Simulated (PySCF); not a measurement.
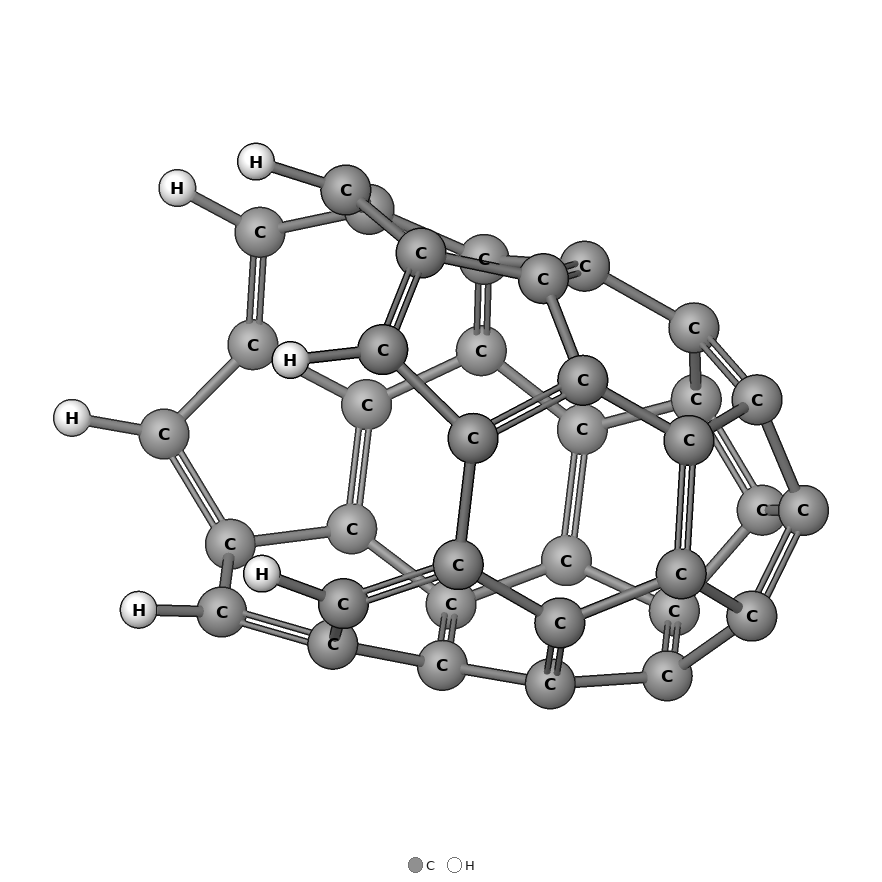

The geometry was computed by an optimisation with GFN2-xTB. No frequency run is at hand to confirm it as a minimum. Method: PBE0/6-31G* in chloroform (IEF-PCM) (PySCF 2.14.0). Excitations: vertical, Tamm–Dancoff approximation.

Q: Estimate the brightest of the 6 lowest singlets.

A: 1.52 eV.

Q: Estimate the LUMO energy (Kohn–Sham orbital).

A: −3.25 eV.

Q: Estimate the dipole moment.

A: 9.85 D.

Q: Give the lowest vertical singlet excitation at this level.

A: 0.93 eV.

The PySCF run behind this (42 atoms in its input) took 95 s of wall time on 2 threads of Arm Neoverse V1, with a peak memory of 1.9 GiB. The host was shared with other jobs.
